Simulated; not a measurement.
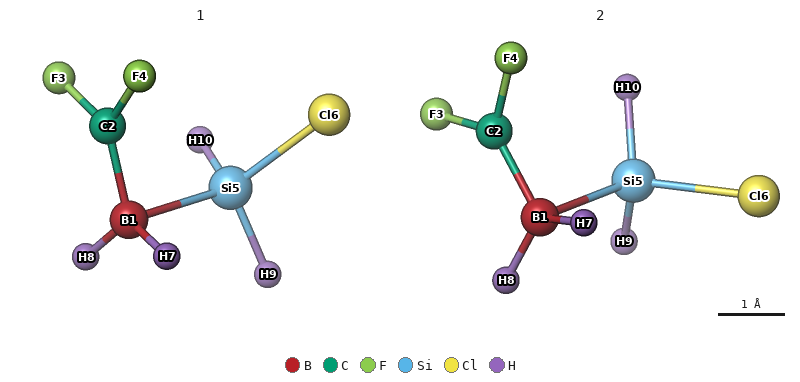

Two geometries of CH4BClF2Si, drawn at one scale. One is the start of a relaxation, the other its converged end. A ball-and-stick model, seen from a free direction.

Level of theory: RKS PBE0-D4/def2-TZVP. Settings: force threshold 0.005 eV/Å; at most 150 steps.

**Which one is relaxed?**

Structure 1 is the relaxed one. The start comes from PBE-D4/def2-SVP. The largest move after the best rigid fit is that of Cl6, 1.32 Å. Largest moves by element: Cl 1.32 Å, H 1.17 Å, F 0.75 Å, C 0.30 Å, B 0.27 Å, Si 0.13 Å. Among the contacts that change: B1–Si5 2.106 → 2.066 Å, Si5–Cl6 2.083 → 2.057 Å, Si5–H10 1.505 → 1.482 Å, Si5–H9 1.501 → 1.481 Å. Bond angles that change, for instance: Si5–B1–H8 100.9° → 95.2°, B1–Si5–Cl6 108.8° → 114.4°, B1–Si5–H9 108.1° → 103.4°. Among other motions, groups turn about B1–Si5 by about 70°. Over 22 accepted moves (23 points after the start) the energy falls by 4.19 kcal/mol. The largest force component goes from 0.84 to 0.0035 eV/Å. The line search rejected the trial step at point 8 of the run, counted from 0.

The PBE0-D4/def2-TZVP relaxation behind this (10 atoms in its input) took 5.1 min (wall time) on 4 threads (processor not recorded). Launch command: `dft run in.yaml --threads 4 --pin off --events-out ev --progress --plain --max-ram 10444MiB`. The program was a development build.
